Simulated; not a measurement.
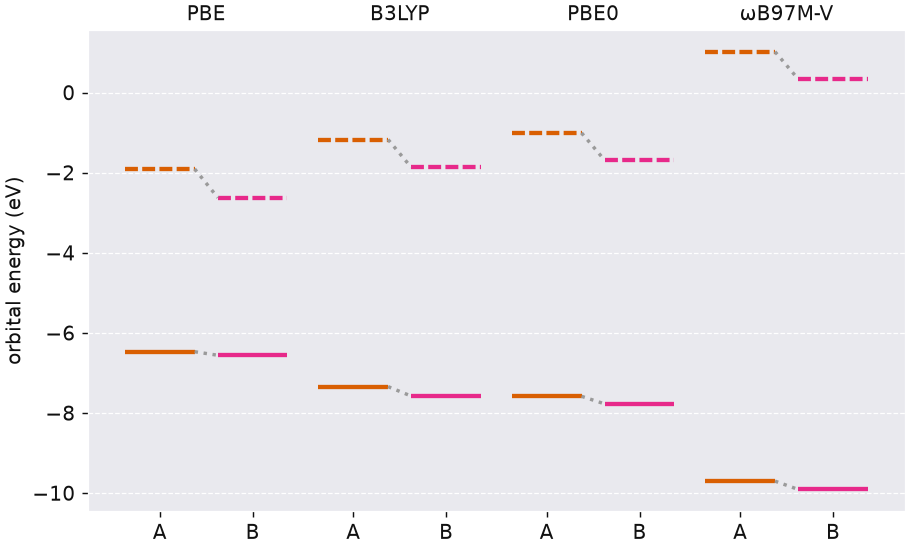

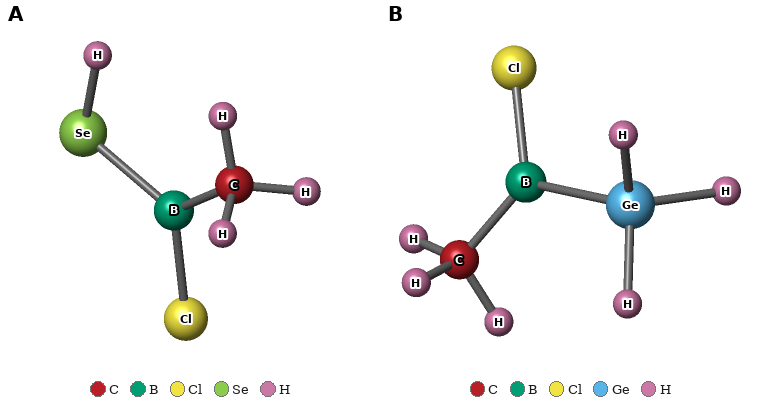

One change: A, CH₄BClSe (SMILES CB(Cl)[SeH]), becomes B, CH₆BClGe (SMILES C[B](Cl)[GeH3]). SeH on B is replaced by GeH₃. HOMO (solid) and LUMO (dashed) computed in def2-TZVPP at PBE0-D4/def2-TZVP geometries, both minima by their frequencies, gas phase. Empty levels above zero depend strongly on the basis.

Question: What does the change do to HOMO and LUMO?

Answer: PBE: the HOMO falls by 0.09 eV, the LUMO falls by 0.72 eV, and the separation goes from 4.56 to 3.94 eV. B3LYP: the HOMO falls by 0.24 eV, the LUMO falls by 0.70 eV, and the separation goes from 6.17 to 5.71 eV. PBE0: the HOMO falls by 0.19 eV, the LUMO falls by 0.69 eV, and the separation goes from 6.58 to 6.08 eV. ωB97M-V: the HOMO falls by 0.21 eV, the LUMO falls by 0.68 eV, and the separation goes from 10.72 to 10.25 eV.

Question: Do the functionals agree on the effect?

Answer: They agree on the direction for both levels; the HOMO shift lies between −0.24 and −0.09 eV and the LUMO shift between −0.72 and −0.68 eV, while the separations themselves differ by up to 6.3 eV between functionals.
